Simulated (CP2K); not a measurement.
# C 1s spectrum of trimethylsilane

Trimethylsilane (C₃H₁₀Si) as a free molecule: its C 1s excitations, computed by linear-response time-dependent DFT in CP2K (PBE with 45 % exact exchange, aug-pc-1 basis) at a relaxed geometry; the core level is corrected by the GW2X method. Each line is drawn as a Gaussian of 0.6 eV full width. The dashed line marks the ionisation threshold.

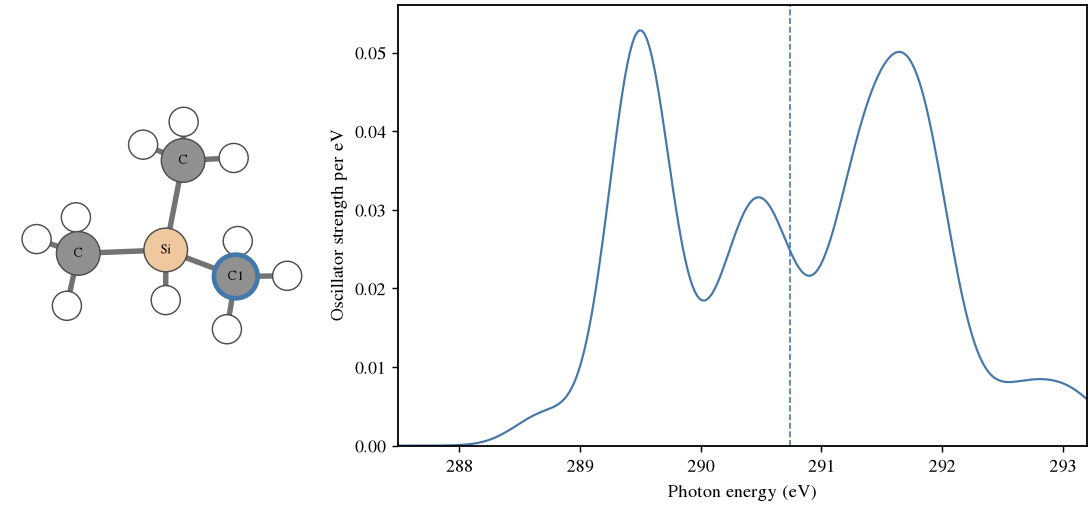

The first maximum lies at 289.5 eV, 1.2 eV below the threshold at 290.7 eV. C1 stands for three atoms with the same bonds; the curves are for one atom. Against measured spectra such C 1s lines come out up to 2.5 eV too high, by how much varies from molecule to molecule. Vibrations aren't included. Lines above the threshold stand for a continuum and depend on the basis set.

Run time: 35 s on 2 threads of Arm Neoverse N1, shared host (CP2K, core-level spectrum, PBEh(45%), all-electron, C3H10Si, 14 atoms, basis aug-pc-1).
